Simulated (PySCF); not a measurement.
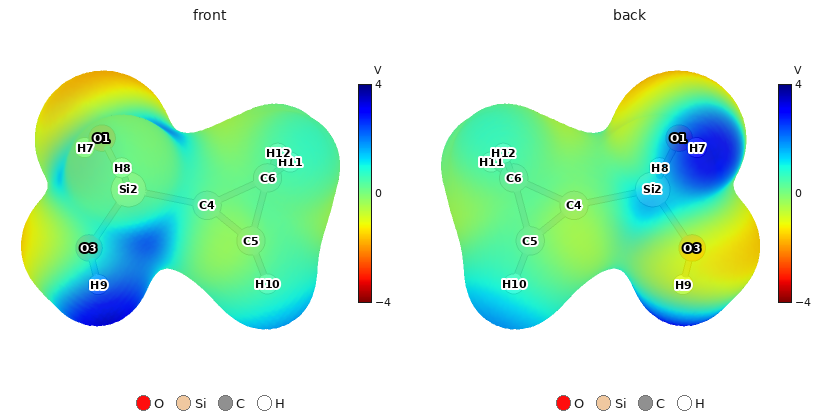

The picture shows: C₃H₆O₂Si (SMILES O[SiH](O)C1=CC1). The molecular electrostatic potential painted on the density surface at 0.004 e/bohr³, seen from the front and from behind; red is negative and blue positive.

Geometry: GFN2-xTB.

These are results of PBE0/pcSseg-1, SCF density, gas phase, non-relativistic in PySCF, not measurements.

Input

```
{"job": {"kind": "nmr", "xc": "PBE0", "basis": "pcSseg-1"}, "charge": 0, "multiplicity": 1}
O     -2.305714    -0.498863    -0.111955
Si    -1.122297     0.380991     0.552992
O     -1.073224    -0.043470     2.130125
C      0.534658     0.044754    -0.232362
C      1.813634    -0.218917    -0.183537
C      1.279359    -0.004839    -1.553356
H     -2.512827    -1.365285     0.228269
H     -1.521717     1.765936     0.352375
H     -0.408485     0.312078     2.710469
H      2.690970    -0.442683     0.373258
H      1.495624     0.920366    -2.076727
H      1.131218    -0.850755    -2.215579
```

Command:

```sh
OMP_NUM_THREADS=1 python probes_run.py task.json out
```

Describe the electrostatic potential map.

The most negative region (about −1.7 V, or −39 kcal/mol for a unit charge) lies over O1, the most positive (about +3.3 V, or +76 kcal/mol for a unit charge) over H9. O1 is a likely acceptor of a hydrogen bond.

How polar is the molecule by this calculation?

Its dipole moment is 2.23 D.

Run time: the PBE0/pcSseg-1 NMR shielding run behind this (12 atoms in its input) took 11 s of wall time on one thread of AMD EPYC 9B45, with a peak memory of 0.68 GiB. The host was shared with other jobs.
